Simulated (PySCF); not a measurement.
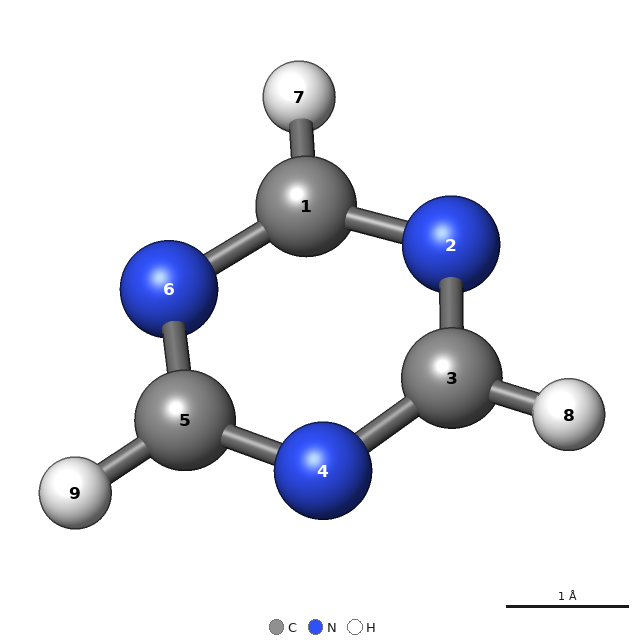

The view is orthographic, and the bar gives the scale. The computed structure is the end point of a PBE0-D3(BJ)/def2-SVP optimisation. No frequency run is at hand to confirm it as a minimum.

Write Cartesian coordinates in Å in the frame of the picture: x to the right, y up, z towards the viewer, origin at the mean of the atomic positions.

```xyz
9
C3H3N3
C   -0.07   1.05  -0.74
N    1.12   0.74  -0.24
C    1.13  -0.35   0.52
N    0.07  -1.11   0.78
C   -1.06  -0.70   0.22
N   -1.19   0.37  -0.55
H   -0.13   1.95  -1.37
H    2.09  -0.65   0.96
H   -1.96  -1.30   0.41
```

Cost: the PBE0-D3(BJ)/def2-SVP geometry optimisation behind this (9 atoms in its input) took 26 s on one thread of Arm Neoverse V1, with a peak memory of 0.39 GiB. The host was shared with other jobs, which can slow a run.
